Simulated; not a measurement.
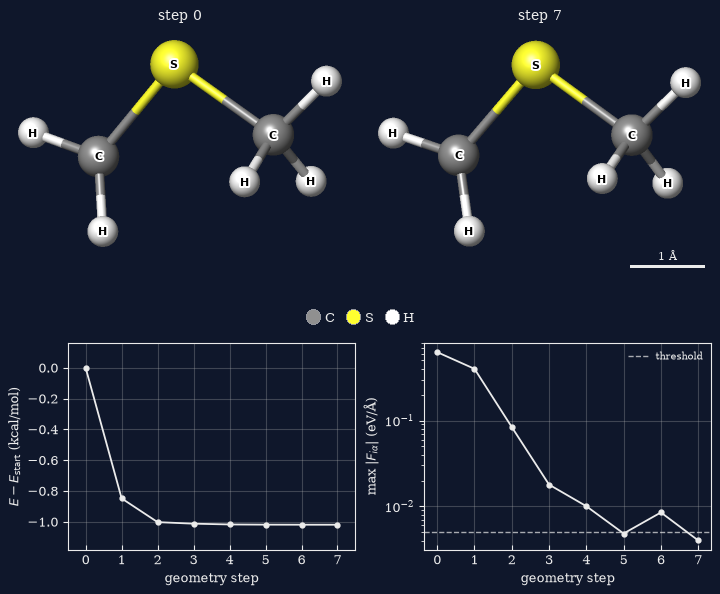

First and last geometry of a relaxation of C$_{2}$H$_{5}$S (multiplicity 2), with the history of the run. The picture is a ball-and-stick view, seen at a tilt.

The start comes from PBE-D4/def2-SVP.

These are results of an electronic-structure code, UKS PBE0-D4/def2-TZVP, not measurements.

Input file:
```yaml
crystal:
  periodic: [false, false, false]
  atoms:
    - {symbol: C, position_ang: [-0.790561, 1.099934, -0.721535]}
    - {symbol: S, position_ang: [0.849031, 0.643809, -0.467983]}
    - {symbol: C, position_ang: [0.660841, -0.890249, 0.489705]}
    - {symbol: H, position_ang: [-1.589531, 0.708671, -0.073470]}
    - {symbol: H, position_ang: [-0.956556, 1.992025, -1.341304]}
    - {symbol: H, position_ang: [0.128247, -0.696498, 1.442703]}
    - {symbol: H, position_ang: [1.678705, -1.262008, 0.714178]}
    - {symbol: H, position_ang: [0.111823, -1.652784, -0.097996]}
basis:
  gaussian: {orbitals: def2-TZVP}
magnetization: {spin_polarized: true, initial_magnetization: 1}
hamiltonian: {xc: pbe0, dispersion: d4}
relax: {f_tol: 0.005, max_steps: 150}
```

> What do the curves and the structures tell?

It converged. After 7 geometry steps the energy has fallen by 1.02 kcal/mol. Largest force component: 0.62 eV/Å at the start, 0.004 eV/Å at the end. The forces were under the threshold at step 5 (counted from 0), but the run went on from there. The atom that moves furthest after the best rigid fit is H4 (0.12 Å). Largest moves by element: H 0.12 Å, C 0.04 Å, S 0.03 Å. Some distances before and after: C1–S2 1.721 → 1.695 Å, S2–C3 1.818 → 1.794 Å, C1–H4 1.101 → 1.081 Å, C3–H6 1.109 → 1.091 Å. The run took of the order of 50 core-seconds on a shared host.
